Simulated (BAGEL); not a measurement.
# B3N3H6 (borazine): PBE0/def2-SVP (density fitting with cc-pvqz-jkfit)

Aim: the energy change on altering one bond length of B3N3H6 (borazine) at PBE0/def2-SVP (density fitting with cc-pvqz-jkfit), from 2 runs. 

The results are computed with BAGEL 1.2.2.

6 further runs of the same task are left out: 5 that didn't finish, 1 set aside as unsound or not needed.

## (1) The structure to begin with

The species is B3N3H6 (12 atoms), meant as a singlet with charge 0. SMILES: `B1NBNBN1`. Geometry: relaxed at PBE0-D4/def2-TZVP. This is one conformer, not always the lowest.

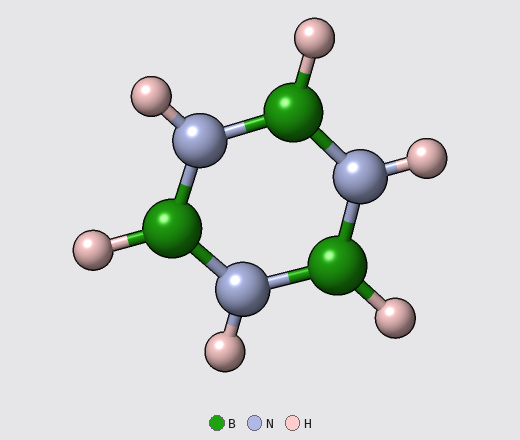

Viewed from a chosen angle; boron green, nitrogen light blue, hydrogen pink.

## (2) A single-point energy at PBE0/def2-SVP (density fitting with cc-pvqz-jkfit)

The input, dft.json:

```json
{ "bagel" : [

{
  "title" : "molecule",
  "basis" : "svp",
  "df_basis" : "cc-pvqz-jkfit",
  "angstrom" : "true",
  "geometry" : [
    { "atom" : "B", "xyz" : [   -0.725600,   -1.223220,    0.253660 ] },
    { "atom" : "N", "xyz" : [    0.524170,   -0.956610,    0.883320 ] },
    { "atom" : "B", "xyz" : [    1.265120,    0.238610,    0.655490 ] },
    { "atom" : "N", "xyz" : [    0.704960,    1.188460,   -0.246430 ] },
    { "atom" : "B", "xyz" : [   -0.539530,    0.984630,   -0.909140 ] },
    { "atom" : "N", "xyz" : [   -1.229160,   -0.231820,   -0.636840 ] },
    { "atom" : "H", "xyz" : [   -1.326890,   -2.236960,    0.463830 ] },
    { "atom" : "H", "xyz" : [    0.899850,   -1.642240,    1.516360 ] },
    { "atom" : "H", "xyz" : [    2.313570,    0.436330,    1.198680 ] },
    { "atom" : "H", "xyz" : [    1.210210,    2.040210,   -0.423070 ] },
    { "atom" : "H", "xyz" : [   -0.986620,    1.800580,   -1.662600 ] },
    { "atom" : "H", "xyz" : [   -2.110080,   -0.397960,   -1.093280 ] }
  ]
},
{
  "title" : "ks",
  "xc_func" : "pbe0"
},
{
  "title" : "print",
  "file" : "orbitals.molden",
  "orbitals" : "true"
}

]}
```

Run with:

```bash
$ BAGEL_NUM_THREADS=1 BAGEL dft.json > dft.out
```

The log of the run:

```text
* using 1 threads per process

  ===============================================================
  ===============================================================

  *** Geometry ***

  { "atom" : "B", "xyz" : [     -1.371185,     -2.311551,      0.479348 ] },
  { "atom" : "N", "xyz" : [      0.990538,     -1.807731,      1.669233 ] },
  { "atom" : "B", "xyz" : [      2.390730,      0.450908,      1.238697 ] },
  { "atom" : "N", "xyz" : [      1.332181,      2.245864,     -0.465685 ] },
  { "atom" : "B", "xyz" : [     -1.019564,      1.860681,     -1.718026 ] },
  { "atom" : "N", "xyz" : [     -2.322776,     -0.438076,     -1.203453 ] },
  { "atom" : "H", "xyz" : [     -2.507459,     -4.227242,      0.876512 ] },
  { "atom" : "H", "xyz" : [      1.700470,     -3.103384,      2.865505 ] },
  { "atom" : "H", "xyz" : [      4.372014,      0.824544,      2.265177 ] },
  { "atom" : "H", "xyz" : [      2.286965,      3.855438,     -0.799486 ] },
  { "atom" : "H", "xyz" : [     -1.864442,      3.402603,     -3.141859 ] },
  { "atom" : "H", "xyz" : [     -3.987473,     -0.752035,     -2.066000 ] },

  Number of auxiliary basis functions:      942

  Since a DF basis is specified, we compute 2- and 3-index integrals:
    o Being stored without compression. Storage requirement is 0.098 GB

  Number of basis functions:      114
  Number of electrons      :       42

    * METHOD: MOLECULE                             0.60

  *** Kohn-Sham DFT ***

    * Removing 25952 points whose weight is below 1.00e-10
    * Grid points: 152920

  === Nuclear Repulsion ===
   198.4917023240

       - DIIS with orbital gradients will be used.

  === KS iteration (pbe0 / svp) ===
      0       -207.20642331          0.11016963           0.48
      1       -195.99774061          0.11465989           0.45
      2       -213.86824966          0.11832621           0.46
      3       -240.54618863          0.03950593           0.45
      4       -241.12547069          0.03748632           0.45
      5       -241.28720499          0.03527109           0.44
      6       -241.30744489          0.03464347           0.45
      7       -242.10507747          0.01114051           0.45
      8       -242.12789990          0.00985245           0.45
      9       -242.19388821          0.00119464           0.45
     10       -242.19509143          0.00015560           0.45
     11       -242.19510617          0.00007199           0.45
     12       -242.19510877          0.00004115           0.46
     13       -242.19511003          0.00000295           0.45
     14       -242.19511003          0.00000365           0.45
     15       -242.19511004          0.00000069           0.45
     16       -242.19511004          0.00000018           0.45
     17       -242.19511004          0.00000004           0.46
     18       -242.19511004          0.00000002           0.45
     19       -242.19511004          0.00000001           0.46
    * SCF iteration converged.

    * Permanent dipole moment:
           (    0.000021,    -0.000021,     0.000035) a.u.

    * METHOD: KS                                   9.83

    * METHOD: PRINT                                0.02

  ===============================================================
```

Wall time 11 s (1 thread of AMD EPYC 9R45 (Zen 5), shared host); peak memory 0.81 GiB.

## (3) The distorted shape

The input, job.json:

```json
{ "bagel" : [

{
  "title" : "molecule",
  "basis" : "svp",
  "df_basis" : "cc-pvqz-jkfit",
  "angstrom" : true,
  "geometry" : [
    { "atom" : "B", "xyz" : [   -0.424937,   -0.716319,    0.148569 ] },
    { "atom" : "N", "xyz" : [    0.824833,   -0.449709,    0.778229 ] },
    { "atom" : "B", "xyz" : [    1.565783,    0.745511,    0.550399 ] },
    { "atom" : "N", "xyz" : [    1.005623,    1.695361,   -0.351521 ] },
    { "atom" : "B", "xyz" : [   -0.238867,    1.491531,   -1.014231 ] },
    { "atom" : "N", "xyz" : [   -0.928497,    0.275081,   -0.741931 ] },
    { "atom" : "H", "xyz" : [   -1.326890,   -2.236960,    0.463830 ] },
    { "atom" : "H", "xyz" : [    1.200513,   -1.135339,    1.411269 ] },
    { "atom" : "H", "xyz" : [    2.614233,    0.943231,    1.093589 ] },
    { "atom" : "H", "xyz" : [    1.510873,    2.547111,   -0.528161 ] },
    { "atom" : "H", "xyz" : [   -0.685957,    2.307481,   -1.767691 ] },
    { "atom" : "H", "xyz" : [   -1.809417,    0.108941,   -1.198371 ] }
  ]
},
{ "title" : "ks", "xc_func" : "pbe0" },
{ "title" : "print", "file" : "orbitals.molden", "orbitals" : true }

]}
```

Run with:

```bash
$ BAGEL_NUM_THREADS=1 BAGEL job.json > job.out
```

The log of the run:

```text
* using 1 threads per process

  ===============================================================
  ===============================================================

  *** Geometry ***

  { "atom" : "B", "xyz" : [     -0.803015,     -1.353647,      0.280755 ] },
  { "atom" : "N", "xyz" : [      1.558708,     -0.849827,      1.470640 ] },
  { "atom" : "B", "xyz" : [      2.958901,      1.408812,      1.040103 ] },
  { "atom" : "N", "xyz" : [      1.900352,      3.203768,     -0.664278 ] },
  { "atom" : "B", "xyz" : [     -0.451393,      2.818585,     -1.916619 ] },
  { "atom" : "N", "xyz" : [     -1.754605,      0.519828,     -1.402046 ] },
  { "atom" : "H", "xyz" : [     -2.507459,     -4.227242,      0.876512 ] },
  { "atom" : "H", "xyz" : [      2.268641,     -2.145480,      2.666912 ] },
  { "atom" : "H", "xyz" : [      4.940184,      1.782448,      2.066584 ] },
  { "atom" : "H", "xyz" : [      2.855136,      4.813342,     -0.998080 ] },
  { "atom" : "H", "xyz" : [     -1.296271,      4.360507,     -3.340452 ] },
  { "atom" : "H", "xyz" : [     -3.419303,      0.205869,     -2.264593 ] },

  Number of auxiliary basis functions:      942

  Since a DF basis is specified, we compute 2- and 3-index integrals:
    o Being stored without compression. Storage requirement is 0.098 GB

  Number of basis functions:      114
  Number of electrons      :       42

    * METHOD: MOLECULE                             0.62

  *** Kohn-Sham DFT ***

    * Removing 25335 points whose weight is below 1.00e-10
    * Grid points: 153537

  === Nuclear Repulsion ===
   196.7424937762

       - DIIS with orbital gradients will be used.

  === KS iteration (pbe0 / svp) ===
      0       -207.36842120          0.10963604           0.49
      1       -195.19161258          0.11440171           0.46
      2       -214.00202702          0.11792456           0.46
      3       -240.09418525          0.04058568           0.46
      4       -241.01646978          0.03786391           0.46
      5       -241.15715808          0.03565659           0.44
      6       -241.20019330          0.03492447           0.45
      7       -241.95274944          0.01522292           0.45
      8       -242.07077743          0.00916196           0.45
      9       -242.12775021          0.00191740           0.44
     10       -242.13023923          0.00037599           0.44
     11       -242.13032529          0.00017045           0.44
     12       -242.13034758          0.00007269           0.44
     13       -242.13035165          0.00000709           0.44
     14       -242.13035168          0.00000260           0.45
     15       -242.13035169          0.00000117           0.44
     16       -242.13035169          0.00000033           0.44
     17       -242.13035169          0.00000018           0.45
     18       -242.13035169          0.00000002           0.45
     19       -242.13035169          0.00000001           0.45
    * SCF iteration converged.

    * Permanent dipole moment:
           (   -0.258516,    -0.435893,     0.090409) a.u.

    * METHOD: KS                                   9.77

    * METHOD: PRINT                                0.02

  ===============================================================
```

Run time: 11 s. Hardware: 1 thread of AMD EPYC 9R45 (Zen 5), shared host; peak memory 0.81 GiB.

## (4) What came out

At PBE0/def2-SVP (density fitting with cc-pvqz-jkfit):

```
                                                         quantity          value
                                        first shape: total energy  -242.19511 Eh
                                       first shape: dipole moment         0.00 D
                                         first shape: HOMO energy       -8.04 eV
                                         first shape: LUMO energy        0.59 eV
                                       first shape: HOMO–LUMO gap        8.63 eV
                                    distorted shape: total energy  -242.13035 Eh
                                   distorted shape: dipole moment         1.31 D
                                     distorted shape: HOMO energy       -7.76 eV
                                     distorted shape: LUMO energy        0.34 eV
                                   distorted shape: HOMO–LUMO gap        8.10 eV
energy change with the B1–H7 bond stretched from 1.197 to 1.796 Å       1.762 eV
```

What this shows: With the B1–H7 bond stretched from 1.197 to 1.796 Å the energy rises by 1.76 eV (41 kcal/mol). The first shape isn't relaxed at this level, so the change isn't measured from a minimum.
